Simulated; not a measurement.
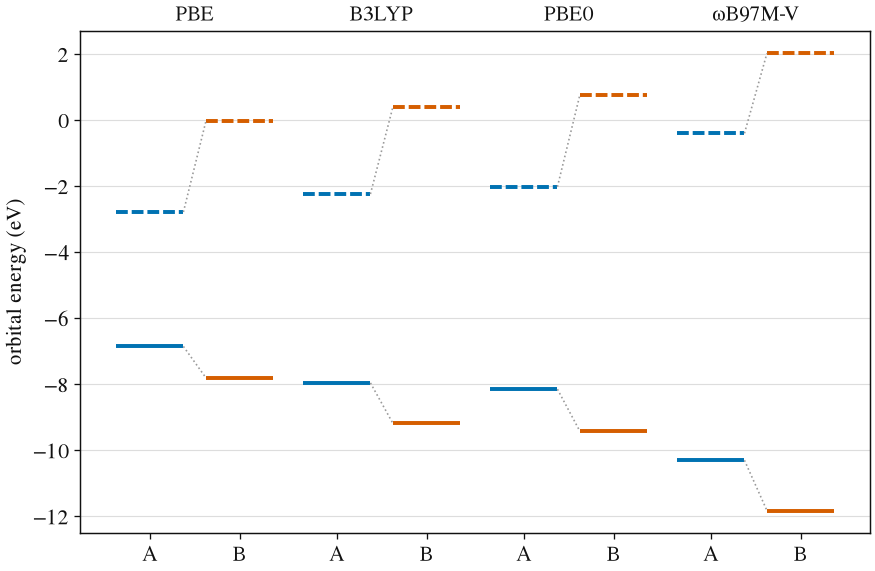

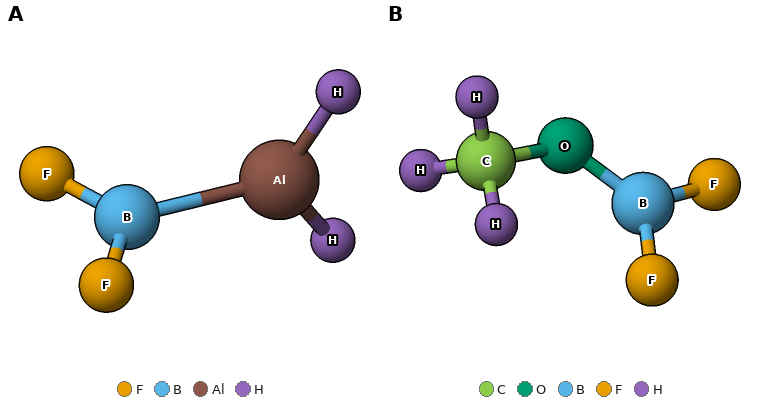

One change: A, AlBH₂F₂ (SMILES F[B](F)[AlH2]), becomes B, CH₃BF₂O (SMILES COB(F)F). AlH₂ on B is replaced by CH₃O (bound through O). HOMO (solid) and LUMO (dashed) computed in def2-TZVPP at PBE0-D4/def2-TZVP geometries, both minima by their frequencies, gas phase. Empty levels above zero depend strongly on the basis.

What does the change do to HOMO and LUMO?

Answer. PBE: the HOMO falls by 0.95 eV, the LUMO rises by 2.74 eV, and the separation goes from 4.07 to 7.76 eV. B3LYP: the HOMO falls by 1.22 eV, the LUMO rises by 2.64 eV, and the separation goes from 5.72 to 9.58 eV. PBE0: the HOMO falls by 1.27 eV, the LUMO rises by 2.78 eV, and the separation goes from 6.13 to 10.19 eV. ωB97M-V: the HOMO falls by 1.52 eV, the LUMO rises by 2.42 eV, and the separation goes from 9.90 to 13.84 eV.

Do the functionals agree on the effect?

Answer. They agree on the direction for both levels; the HOMO shift lies between −1.52 and −0.95 eV and the LUMO shift between 2.42 and 2.78 eV, while the separations themselves differ by up to 6.1 eV between functionals.

Note: one conformer of each flexible molecule.
